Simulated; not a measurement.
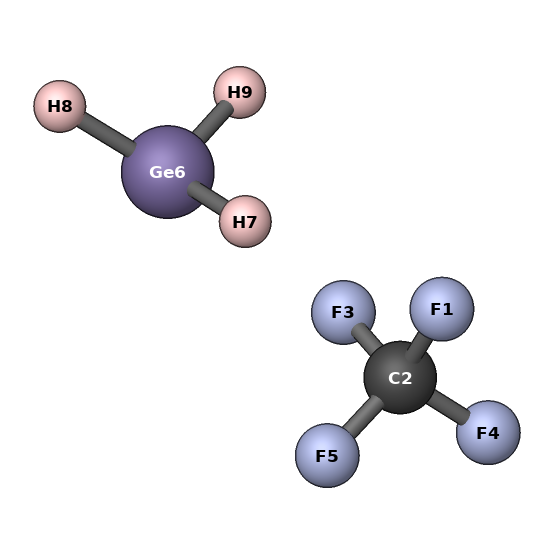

The questions are on Mulliken charges. Charge 0, doublet. The geometry was computed by an optimisation with PBE0-D4/def2-TZVP. No frequency run is at hand to confirm it as a minimum. Level of theory: UKS PBE0-D4/def2-TZVP.

List the Mulliken charges.

| atom | value (e) |
| --- | --- |
| F1 | −0.14 |
| C2 | 0.57 |
| F3 | −0.14 |
| F4 | −0.14 |
| F5 | −0.14 |
| Ge6 | −0.09 |
| H7 | 0.03 |
| H8 | 0.03 |
| H9 | 0.03 |

Mulliken values depend strongly on the basis set and can even reverse the polarity of a bond.

Run time: the PBE0-D4/def2-TZVP run behind this (9 atoms in its input) took 3.9 min (wall time) on one NVIDIA H100 GPU, with 3 threads (processor not recorded). The GPU was shared, and the program was a development build.
